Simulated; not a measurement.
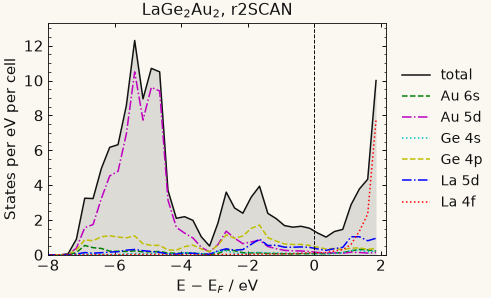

What does this figure show?

Density of states of LaGe2Au2, space group I4/mmm (No. 139), 5 atoms in the cell. Computed with an electronic-structure code: DFT with r2SCAN, PAW plane waves, no spin polarisation, 8×8×7 k mesh, 500 eV cutoff, Fermi-Dirac smearing of 0.1 eV. Energies are counted from the Fermi level. The partial curves are projected on Löwdin-orthogonalised atomic shells.

It is a metal. The density of states at the Fermi level is about 1.4 per eV and cell (mean within 0.25 eV), or 0.28 per atom. By projected weight, the states within 0.3 eV of the Fermi level are Ge 4p (35 %), La 5d (30 %) and Au 5d (15 %). Over the range shown, the centre of the Au 5d weight lies 4.9 eV below the Fermi level, and the shell is essentially full.

The structure was built from a prototype or by substitution, so it need not be a known phase. The atoms aren't at rest in this cell (largest force 1.7 eV/Å), so the relaxed material can differ. Spin-orbit coupling is left out, which matters for Au.

Cost: the run behind this (5 atoms in its input) took 93 s of wall time on one thread (processor not recorded). The program was a development build.
